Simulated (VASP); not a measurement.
# NaCl in VASP: how settings move the r2SCAN single point

The r2SCAN single point of NaCl (rocksalt) is repeated with altered inputs. Which of them can be trusted?

Program: VASP 6.6.1. PAW datasets, plane waves. No spin polarisation (in the reference) and no zero-point or thermal motion.

## 1. Starting point

The cell comes from an earlier relaxation with r2SCAN in another program. Some of the altered inputs switch spin polarisation on.

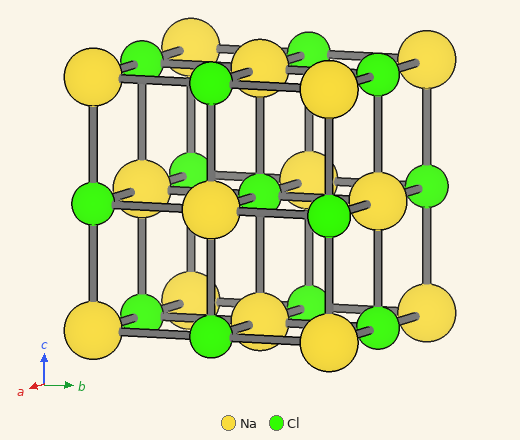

View slightly off an axis; sodium yellow, chlorine green. The conventional cell is drawn.

Coordinates:

```xyz
2
Lattice="0.0000 2.8027 2.8027 2.8027 0.0000 2.8027 2.8027 2.8027 0.0000" Properties=species:S:1:pos:R:3 pbc="T T T"
Na    0.0000    0.0000    0.0000
Cl    2.8027    2.8027    2.8027
```

## 2. The reference run

Contents of INCAR:

```
ENCUT = 520.000000
SIGMA = 0.010000
EDIFF = 1.00e-07
ALGO = Normal
METAGGA = R2SCAN
PREC = Accurate
IBRION = -1
ISIF = 2
ISMEAR = 0
NBANDS = 14
NELM = 120
NSW = 0
LASPH = .TRUE.
LCHARG = .TRUE.
LELF = .TRUE.
LWAVE = .FALSE.
LREAL = .FALSE.
```

Contents of KPOINTS:

```
KPOINTS created by Atomic Simulation Environment
0
Gamma
8 8 8
0 0 0
```

Contents of POSCAR:

```
Na Cl
 1.0000000000000000
    -0.0000000000000000    2.8026988391075913    2.8026988391075913
     2.8026988391075913   -0.0000000000000000    2.8026988391075913
     2.8026988391075913    2.8026988391075913   -0.0000000000000000
 Na  Cl
   1   1
Cartesian
 -0.0000000000000000 -0.0000000000000000 -0.0000000000000000
  2.8026988391075909  2.8026988391075909  2.8026988391075909
```

A file KPOINTS_OPT adds named points for the levels; it doesn't enter the self-consistent loop.

Potentials: the recommended PBE PAW datasets, 14 valence electrons.

On the command line:

```sh
mpirun -np 1 vasp_std
```

The closing lines of the self-consistent loop in OSZICAR:

```text
DAV:  11    -0.137900831581E+02   -0.20265E-04   -0.64164E-05   944   0.680E-02    0.483E-02
DAV:  12    -0.137900855757E+02   -0.24176E-05   -0.45459E-06   998   0.157E-02    0.296E-03
DAV:  13    -0.137900856055E+02   -0.29785E-07   -0.13279E-07   962   0.327E-03
   1 F= -.13790086E+02 E0= -.13790086E+02  d E =-.833537E-35
```

Wall time 36 s (1 MPI rank of Intel Xeon 6975P-C, shared host); peak memory 0.16 GiB.

It gives: energy (σ→0) -13.7901 eV, pressure -0.15 GPa, gap on the mesh 6.00 eV.

## 3. Altered input 1

Contents of INCAR:

```
ENCUT = 520.000000
SIGMA = 0.010000
ALGO = Normal
METAGGA = R2SCAN
PREC = Accurate
IBRION = -1
ISIF = 2
ISMEAR = 0
NBANDS = 14
NELM = 120
NSW = 0
LASPH = .TRUE.
LCHARG = .FALSE.
LWAVE = .FALSE.
LREAL = .FALSE.
EDIFF = 1e-08
```

Contents of KPOINTS:

```
KPOINTS created by Atomic Simulation Environment
0
Gamma
4 4 4
0 0 0
```

POSCAR is that of step 2.

On the command line:

```sh
mpirun -np 1 vasp_std
```

Printed to the terminal (iteration lines stand in OSZICAR):

```text
POSCAR found type information on POSCAR NaCl
 POSCAR found :  2 types and       2 ions
 -----------------------------------------------------------------------------
|                                                                             |
|                                                                             |
|     You enforced a specific xc type in the INCAR file but a different       |
|     I HOPE YOU KNOW WHAT YOU ARE DOING!                                     |
|                                                                             |
 -----------------------------------------------------------------------------

 LDA part: xc-table for (None), standard interpolation
 POSCAR, INCAR and KPOINTS ok, starting setup
 FFT: planning ... GRIDC
 FFT: planning ... GRID_SOFT
 FFT: planning ... GRID
 WAVECAR not read
 entering main loop
```

OSZICAR:

```text
N       E                     dE             d eps       ncg     rms          rms(c)
DAV:   1     0.901463389993E+02    0.90146E+02   -0.73404E+03   224   0.105E+03
DAV:   2    -0.756773652855E+01   -0.97714E+02   -0.91914E+02   242   0.281E+02
DAV:   3    -0.158287310546E+02   -0.82610E+01   -0.82018E+01   290   0.753E+01
DAV:   4    -0.159580418012E+02   -0.12931E+00   -0.12923E+00   266   0.984E+00
DAV:   5    -0.159607652131E+02   -0.27234E-02   -0.27233E-02   274   0.143E+00    0.227E+00
DAV:   6    -0.137979601405E+02    0.21628E+01   -0.53513E-01   254   0.741E+00    0.234E+00
DAV:   7    -0.137814519619E+02    0.16508E-01   -0.15503E-01   278   0.278E+00    0.124E+00
DAV:   8    -0.137867266995E+02   -0.52747E-02   -0.65394E-03   260   0.601E-01    0.470E-01
DAV:   9    -0.137885057070E+02   -0.17790E-02   -0.41560E-03   230   0.573E-01    0.130E-01
DAV:  10    -0.137885418978E+02   -0.36191E-04   -0.94441E-05   308   0.787E-02    0.296E-02
DAV:  11    -0.137885636259E+02   -0.21728E-04   -0.61644E-05   236   0.675E-02    0.450E-02
DAV:  12    -0.137885651540E+02   -0.15281E-05   -0.38267E-06   272   0.147E-02    0.183E-03
DAV:  13    -0.137885652463E+02   -0.92247E-07   -0.15182E-07   254   0.328E-03    0.164E-03
DAV:  14    -0.137885657736E+02   -0.52731E-06   -0.32271E-08   278   0.170E-03    0.605E-04
DAV:  15    -0.137885657694E+02    0.41716E-08   -0.13185E-09   190   0.304E-04
   1 F= -.13788566E+02 E0= -.13788566E+02  d E =-.357322E-35
```

From OUTCAR:

```text
k-points           NKPTS =      8   k-points in BZ     NKDIM =      8   number of bands    NBANDS=     14

   NELECT =      14.0000    total number of electrons

   dimension x,y,z NGX =    30 NGY =   30 NGZ =   30
   dimension x,y,z NGXF=    60 NGYF=   60 NGZF=   60

  energy-cutoff  :      520.00
  volume of cell :       44.03
      direct lattice vectors                 reciprocal lattice vectors
     0.000000000  2.802698839  2.802698839    -0.178399474  0.178399474  0.178399474
     2.802698839  0.000000000  2.802698839     0.178399474 -0.178399474  0.178399474
     2.802698839  2.802698839  0.000000000     0.178399474  0.178399474 -0.178399474

 k-points in reciprocal lattice and weights: KPOINTS created by Atomic Simulation Env
   0.00000000  0.00000000  0.00000000       0.016
   0.25000000  0.00000000  0.00000000       0.125
   0.50000000  0.00000000  0.00000000       0.062
   0.25000000  0.25000000  0.00000000       0.094
   0.50000000  0.25000000  0.00000000       0.375
  -0.25000000  0.25000000  0.00000000       0.188
   0.50000000  0.50000000  0.00000000       0.047
  -0.25000000  0.50000000  0.25000000       0.094

 E-fermi :  -0.9696

 k-point     1 :       0.0000    0.0000    0.0000
  band No.  band energies     occupation
      1     -22.5433      2.00000
      2     -22.5429      2.00000
      3     -22.5429      2.00000
      4     -14.3200      2.00000
      5      -1.0553      2.00000
      6      -1.0553      2.00000
      7      -1.0553      2.00000
      8       4.9420      0.00000
      9      10.7213      0.00000
     10      10.7214      0.00000
     11      10.7214      0.00000
     12      12.9940      0.00000
     13      12.9940      0.00000
     14      14.6271      0.00000

 k-point     2 :       0.2500    0.0000    0.0000
  band No.  band energies     occupation
      1     -22.5586      2.00000
      2     -22.5442      2.00000
      3     -22.5439      2.00000
      4     -14.1450      2.00000
      5      -2.1687      2.00000
      6      -1.2042      2.00000
      7      -1.2042      2.00000
      8       6.3950      0.00000
      9       9.7016      0.00000
     10      11.1100      0.00000
     11      11.1103      0.00000
     12      13.0149      0.00000
     13      13.0150      0.00000
     14      15.8130      0.00000

 k-point     3 :       0.5000    0.0000    0.0000
  band No.  band energies     occupation
      1     -22.5739      2.00000
      2     -22.5452      2.00000
      3     -22.5449      2.00000
      4     -13.9595      2.00000
      5      -3.0340      2.00000
      6      -1.3443      2.00000
      7      -1.3443      2.00000
      8       6.9236      0.00000
      9      10.7137      0.00000
     10      10.7569      0.00000
     11      10.7573      0.00000
     12      15.0540      0.00000
     13      16.0496      0.00000
     14      16.0497      0.00000

[... the tables of k-points 4 to 8 left out ...]

  Total       -0.0378997     -0.0378997     -0.0378997     -0.0000000     -0.0000000      0.0000000
  in kB       -1.3790717     -1.3790717     -1.3790717     -0.0000000     -0.0000000      0.0000000
  external PRESSURE =      -1.3790717 kB  Pullay stress =       0.0000000 kB

 POSITION                                       TOTAL-FORCE (eV/Angst)
 -----------------------------------------------------------------------------------
      0.00000      0.00000      0.00000        -0.000000     -0.000000     -0.000000
      2.80270      2.80270      2.80270         0.000000      0.000000      0.000000
 -----------------------------------------------------------------------------------
    total drift:                               -0.000000      0.000000      0.000000

  FREE ENERGIE OF THE ION-ELECTRON SYSTEM (eV)
  ---------------------------------------------------
  free  energy   TOTEN  =       -13.7885657694 eV

  energy  without entropy=      -13.7885657694  energy(sigma->0) =      -13.78856577
```

Wall time 13 s (1 MPI rank of Intel Xeon 6975P-C, shared host); peak memory 0.16 GiB.

Changed: EDIFF = 1e-08, mesh 4×4×4. The run ends normally. Against the reference the energy moves by +0.8 meV/atom.

## 4. Altered input 2

Contents of INCAR:

```
ENCUT = 520.000000
SIGMA = 0.010000
EDIFF = 1.00e-07
ALGO = Normal
PREC = Accurate
IBRION = -1
ISIF = 2
ISMEAR = 0
NBANDS = 14
NELM = 120
NSW = 0
LASPH = .TRUE.
LCHARG = .FALSE.
LWAVE = .FALSE.
LREAL = .FALSE.
METAGGA = TPSS
ISPIN = 2
MAGMOM = 1 1
```

KPOINTS is that of step 2.

POSCAR is that of step 2.

On the command line:

```sh
mpirun -np 1 vasp_std
```

Printed to the terminal (iteration lines stand in OSZICAR):

```text
POSCAR found type information on POSCAR NaCl
 POSCAR found :  2 types and       2 ions
 -----------------------------------------------------------------------------
|                                                                             |
|                                                                             |
|     You enforced a specific xc type in the INCAR file but a different       |
|     I HOPE YOU KNOW WHAT YOU ARE DOING!                                     |
|                                                                             |
 -----------------------------------------------------------------------------

 LDA part: xc-table for (None), standard interpolation
 POSCAR, INCAR and KPOINTS ok, starting setup
 FFT: planning ... GRIDC
 FFT: planning ... GRID_SOFT
 FFT: planning ... GRID
 WAVECAR not read
 entering main loop
```

OSZICAR:

```text
N       E                     dE             d eps       ncg     rms          rms(c)
DAV:   1     0.106041326042E+03    0.10604E+03   -0.76260E+03  1624   0.110E+03
DAV:   2    -0.204025175619E+01   -0.10808E+03   -0.98961E+02  1738   0.304E+02
DAV:   3    -0.116504368740E+02   -0.96102E+01   -0.95109E+01  2182   0.906E+01
DAV:   4    -0.118399294390E+02   -0.18949E+00   -0.18938E+00  2010   0.134E+01
DAV:   5    -0.118436131208E+02   -0.36837E-02   -0.36834E-02  2164   0.193E+00    0.874E+00
DAV:   6    -0.158186447693E+02   -0.39750E+01   -0.42803E+00  1624   0.244E+01    0.349E+00
DAV:   7    -0.158744708251E+02   -0.55826E-01   -0.17122E-01  2062   0.405E+00    0.935E-01
DAV:   8    -0.158812462197E+02   -0.67754E-02   -0.10901E-01  1912   0.265E+00    0.763E-01
DAV:   9    -0.158851911734E+02   -0.39450E-02   -0.27542E-03  2014   0.493E-01    0.511E-01
DAV:  10    -0.158889748078E+02   -0.37836E-02   -0.83469E-03  1816   0.747E-01    0.180E-01
DAV:  11    -0.158895143004E+02   -0.53949E-03   -0.10763E-03  1942   0.355E-01    0.107E-01
DAV:  12    -0.158895383988E+02   -0.24098E-04   -0.41468E-05  1996   0.570E-02    0.664E-02
DAV:  13    -0.158896691260E+02   -0.13073E-03   -0.30178E-04  1750   0.123E-01    0.316E-02
DAV:  14    -0.158896713002E+02   -0.21741E-05   -0.60720E-06  2074   0.217E-02    0.134E-02
DAV:  15    -0.158896713812E+02   -0.81019E-07   -0.42855E-07  1882   0.624E-03
   1 F= -.15889671E+02 E0= -.15889671E+02  d E =-.161972-102  mag=     0.0000
```

From OUTCAR:

```text
k-points           NKPTS =     29   k-points in BZ     NKDIM =     29   number of bands    NBANDS=     14

   NELECT =      14.0000    total number of electrons

   dimension x,y,z NGX =    30 NGY =   30 NGZ =   30
   dimension x,y,z NGXF=    60 NGYF=   60 NGZF=   60

  energy-cutoff  :      520.00
  volume of cell :       44.03
      direct lattice vectors                 reciprocal lattice vectors
     0.000000000  2.802698839  2.802698839    -0.178399474  0.178399474  0.178399474
     2.802698839  0.000000000  2.802698839     0.178399474 -0.178399474  0.178399474
     2.802698839  2.802698839  0.000000000     0.178399474  0.178399474 -0.178399474

 k-points in reciprocal lattice and weights: KPOINTS created by Atomic Simulation Env
   0.00000000  0.00000000  0.00000000       0.002
   0.12500000  0.00000000  0.00000000       0.016
   0.25000000  0.00000000  0.00000000       0.016
   0.37500000  0.00000000  0.00000000       0.016
   0.50000000  0.00000000  0.00000000       0.008
   0.12500000  0.12500000  0.00000000       0.012
   0.25000000  0.12500000  0.00000000       0.047
   0.37500000  0.12500000  0.00000000       0.047
[... 21 more k-points ...]

 E-fermi :  -0.6267

 k-point     1 :       0.0000    0.0000    0.0000
  band No.  band energies     occupation
      1     -21.7192      1.00000
      2     -21.7192      1.00000
      3     -21.7192      1.00000
      4     -13.7570      1.00000
      5      -0.7772      1.00000
      6      -0.7772      1.00000
      7      -0.7772      1.00000
      8       4.7447      0.00000
      9      10.6541      0.00000
     10      10.6541      0.00000
     11      10.6541      0.00000
     12      12.8850      0.00000
     13      12.8850      0.00000
     14      14.3196      0.00000

 k-point     2 :       0.1250    0.0000    0.0000
  band No.  band energies     occupation
      1     -21.7238      1.00000
      2     -21.7195      1.00000
      3     -21.7195      1.00000
      4     -13.7078      1.00000
      5      -1.1487      1.00000
      6      -0.8196      1.00000
      7      -0.8196      1.00000
      8       5.2432      0.00000
      9      10.0881      0.00000
     10      10.8557      0.00000
     11      10.8557      0.00000
     12      12.6382      0.00000
     13      12.6382      0.00000
     14      15.3283      0.00000

 k-point     3 :       0.2500    0.0000    0.0000
  band No.  band energies     occupation
      1     -21.7350      1.00000
      2     -21.7202      1.00000
      3     -21.7202      1.00000
      4     -13.5856      1.00000
      5      -1.8912      1.00000
      6      -0.9188      1.00000
      7      -0.9188      1.00000
      8       6.2076      0.00000
      9       9.5509      0.00000
     10      10.9767      0.00000
     11      10.9767      0.00000
     12      12.8584      0.00000
     13      12.8584      0.00000
     14      15.4119      0.00000

[... the tables of k-points 4 to 29 left out ...]

  Total        0.3271745      0.3271745      0.3271745      0.0000000     -0.0000000      0.0000000
  in kB       11.9050363     11.9050363     11.9050363      0.0000000     -0.0000000      0.0000000
  external PRESSURE =      11.9050363 kB  Pullay stress =       0.0000000 kB

 POSITION                                       TOTAL-FORCE (eV/Angst)
 -----------------------------------------------------------------------------------
      0.00000      0.00000      0.00000        -0.000000     -0.000000      0.000000
      2.80270      2.80270      2.80270         0.000000      0.000000      0.000000
 -----------------------------------------------------------------------------------
    total drift:                                0.000000      0.000000      0.000000

  FREE ENERGIE OF THE ION-ELECTRON SYSTEM (eV)
  ---------------------------------------------------
  free  energy   TOTEN  =       -15.8896713812 eV

  energy  without entropy=      -15.8896713812  energy(sigma->0) =      -15.88967138
```

It took 71 s on 1 MPI rank of Intel Xeon 6975P-C, shared host; peak memory 0.2 GiB.

Changed: METAGGA = TPSS, ISPIN = 2, MAGMOM = 1 1. VASP runs to the end. Its total energy is on another scale than the reference's; the pressure goes from -0.1 to 1.2 GPa. The functional is now TPSS, on datasets made with PBE. The run starts with moments and ends with 0.00 μB a cell: no net moment is left.

(Continued in part 2 of 2.)
